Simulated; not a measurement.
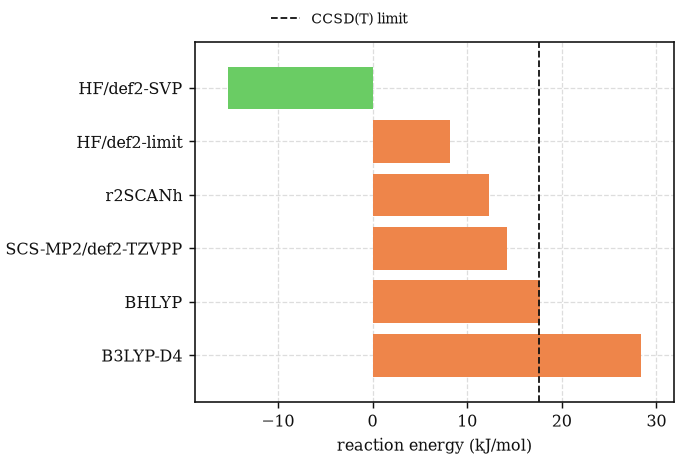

Electronic reaction energy of CHF₃Te (FC(F)(F)[TeH]) + CH₇BOSSi (CSBO[SiH3]) → CH₅BSTe (CSB[TeH]) + CH₃F₃OSi (FC(F)(F)O[SiH3]) (SMILES in brackets) at several levels (functionals in def2-TZVPP unless a basis is named), isolated molecules at PBE0-D4 triple-zeta geometries, minima by their frequencies, no zero-point or thermal terms. The line is frozen-core CCSD(T) at the basis limit (MP2 extrapolated from triple and quadruple zeta, plus CCSD(T) less MP2 in a smaller set). No dispersion term is added to r2SCANh and BHLYP. The distance of HF/def2-SVP and SCS-MP2/def2-TZVPP to the limit includes basis error. Core potentials past Kr. The limit lies 5.7 kJ/mol from CCSD(T)/def2-TZVPP, so the line itself is uncertain by a part of that.

What range do the values span, the line included?

From −15.3 kJ/mol (HF/def2-SVP) to 28.3 kJ/mol (B3LYP-D4).

What do zero-point energy and temperature add?

Zero-point change 2.1 kJ/mol; at 298.15 K and 1 bar the CCSD(T) limit plus thermal terms gives an enthalpy of reaction of 18.5 and a free energy of 21.0 kJ/mol (harmonic PBE0-D4 modes, ideal gas).

Known limits of this run: outer-core shells are correlated without core-valence functions, which makes the correlated values less sure; spin-orbit coupling is left out, and with Te it can shift these values; one conformer of each flexible molecule.
